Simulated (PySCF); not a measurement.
**C$_{4}$H$_{8}$GeO: NMR shielding calculation**

The run: NMR shielding calculation of C$_{4}$H$_{8}$GeO, SMILES C=CC(=C)[O][GeH3]. Method and program: GIAO B97-D/pcseg-1 NMR shielding, non-relativistic, IEF-PCM dimethylsulfoxide (PySCF 2.14.0).

The geometry comes from this level: GFN2-xTB. It belongs to a series of runs on one base structure; here: solvent dimethylsulfoxide; B97-D/pcseg-1. Figures and captions count atoms from 1; the log counts them from 0 in places.

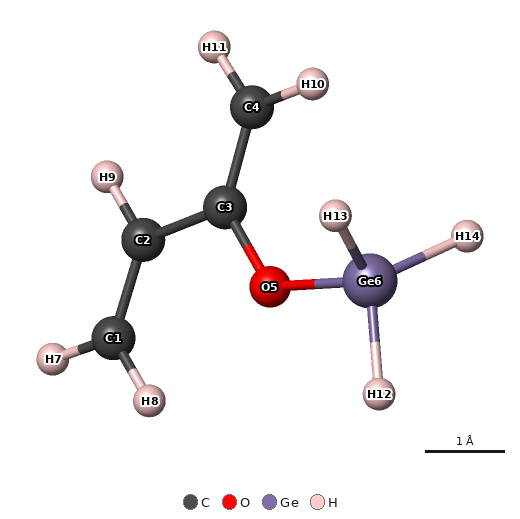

Fig. 1: The structure (ball-and-stick view, seen at a tilt; atoms are numbered from 1 in the order of the input). Sticks mark near contacts. Bond lengths as drawn: C–C 1.33 to 1.46 Å, C–H 1.07 to 1.08 Å, C–O 1.36 Å, Ge–H 1.49 to 1.50 Å and Ge–O 1.75 Å.

### The input
```
{"job": {"kind": "nmr", "xc": "B97-D", "basis": "pcseg-1", "solvent": "dimethylsulfoxide", "pop": true}, "charge": 0, "multiplicity": 1}
C     -2.109258    -1.264882    -0.331525
C     -1.742270    -0.059845     0.084628
C     -0.354943     0.392095     0.162391
C     -0.041131     1.615808     0.588784
O      0.562589    -0.529598    -0.231848
Ge     2.306949    -0.384023    -0.289293
H     -3.142478    -1.562863    -0.374878
H     -1.378778    -1.992236    -0.642894
H     -2.475524     0.670377     0.397715
H      0.986581     1.941055     0.642526
H     -0.800908     2.312079     0.890771
H      2.647291    -1.738143    -0.804648
H      2.843977    -0.122345     1.088581
H      2.697224     0.722049    -1.227368
```

The first line tells a small driver script what to run in PySCF; the rest is the geometry in Å.

Machine: 1 CPU thread, shared host.

Command:
```bash
OMP_NUM_THREADS=1 python <driver script> task.json out
```

### Output
```
coarse grid: 53096 points
cycle   1  E = -2309.9048571208  dE =  3.227e-02  |g| = 7.469e-01  |ddm| = 3.933e+00
cycle   2  E = -2309.5508960916  dE =  3.540e-01  |g| = 1.508e+00  |ddm| = 2.226e+00
cycle   3  E = -2310.0079381989  dE = -4.570e-01  |g| = 2.735e-01  |ddm| = 1.751e+00
cycle   4  E = -2310.0241261383  dE = -1.619e-02  |g| = 8.488e-02  |ddm| = 3.287e-01
cycle   5  E = -2310.0254456740  dE = -1.320e-03  |g| = 4.764e-02  |ddm| = 1.208e-01
cycle   6  E = -2310.0260901772  dE = -6.445e-04  |g| = 6.961e-03  |ddm| = 5.378e-02
cycle   7  E = -2310.0261004846  dE = -1.031e-05  |g| = 3.549e-03  |ddm| = 9.138e-03
cycle   8  E = -2310.0261039889  dE = -3.504e-06  |g| = 5.903e-04  |ddm| = 3.740e-03
final grid: 112056 points
cycle   9  E = -2310.0260616686  dE =  2.411e-07  |g| = 1.286e-03  |ddm| = 3.084e-03
cycle  10  E = -2310.0260595079  dE =  2.161e-06  |g| = 3.168e-03  |ddm| = 4.117e-03
cycle  11  E = -2310.0260620860  dE = -2.578e-06  |g| = 1.976e-04  |ddm| = 3.007e-03
cycle  12  E = -2310.0260620955  dE = -9.557e-09  |g| = 4.712e-05  |ddm| = 2.150e-04
cycle  13  E = -2310.0260620961  dE = -5.498e-10  |g| = 1.268e-05  |ddm| = 5.343e-05
```

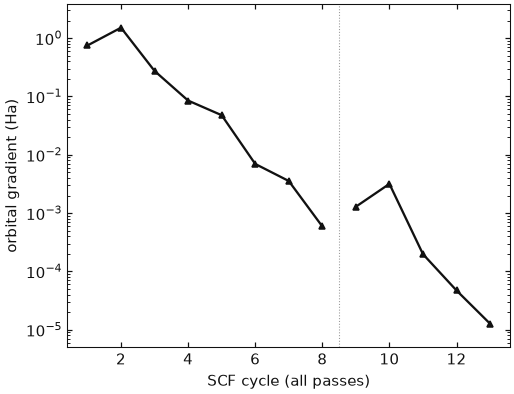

Fig. 2: Convergence of the self-consistent field: orbital gradient against the SCF cycle. The dotted line marks the change from a coarse to the final integration grid. The first 8 cycles use a coarse grid, the final grid takes over at cycle 9, and the field converges after 13 cycles in all.

```
converged SCF energy = -2310.0260620961

GIAO shielding tensors (ppm)
atom      isotropic    diamagn.    paramagn.     s11        s22        s33       span
  0 C       77.677     254.493    -176.816    -18.039     71.416    179.654    197.694
  1 C       57.113     255.248    -198.135    -42.599     68.110    145.828    188.428
  2 C       31.925     251.001    -219.076    -59.059     44.736    110.099    169.158
  3 C      100.966     258.342    -157.377     32.714    111.543    158.641    125.928
  4 O      241.313     403.787    -162.474    145.951    259.187    318.800    172.850
  5 Ge    1465.218    2757.908   -1292.690   1362.281   1371.986   1661.388    299.107
  6 H       26.486      28.112      -1.627     24.784     25.696     28.976      4.192
  7 H       26.127      33.405      -7.278     23.666     24.235     30.480      6.814
  8 H       25.546      31.384      -5.838     23.685     24.240     28.712      5.026
  9 H       27.689      33.103      -5.414     24.855     25.935     32.276      7.420
 10 H       27.414      31.961      -4.547     25.387     26.612     30.242      4.855
 11 H       27.072      29.692      -2.619     19.736     23.165     38.315     18.579
 12 H       26.744      29.550      -2.807     20.333     22.319     37.579     17.246
 13 H       26.745      29.546      -2.802     20.335     22.321     37.578     17.243
```

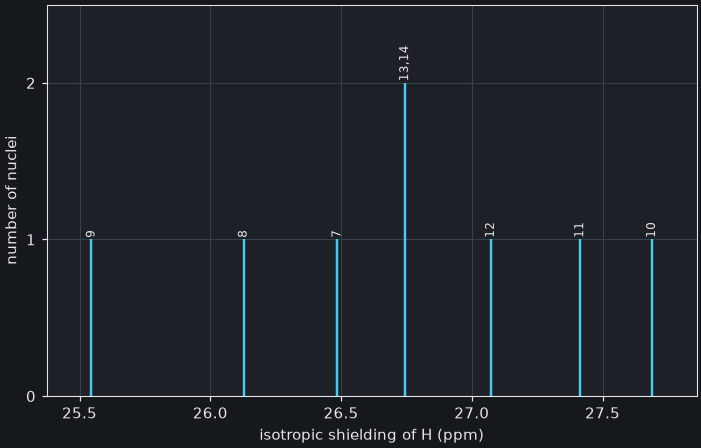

Fig. 3: Isotropic shieldings of the hydrogen nuclei in this fixed geometry, labelled by atom number; shielding grows to the right, so chemical shift grows to the left. The least shielded is H9 (25.5 ppm), the most shielded H10 (27.7 ppm).

### Key numbers

| quantity | value |
| --- | --- |
| outcome | converged |
| total energy | −2310.026062 hartree |
| HOMO | −5.47 eV |
| LUMO | −1.53 eV |
| dipole moment | 1.40 D |
| isotropic shielding, C | 31.9 to 101.0 ppm |
| isotropic shielding, O | 241.3 ppm |
| isotropic shielding, Ge | 1465.2 ppm |
| isotropic shielding, H | 25.5 to 27.7 ppm |
| wall time | 33 s |
| peak memory | 0.63 GiB |

### Remarks

Settings chosen away from the usual ones: solvent dimethylsulfoxide; B97-D/pcseg-1. Spin–orbit coupling is left out, which matters for the heavy atoms.

Hardware used: one thread of Intel Xeon at 2.7 GHz. The machine was shared with other jobs.
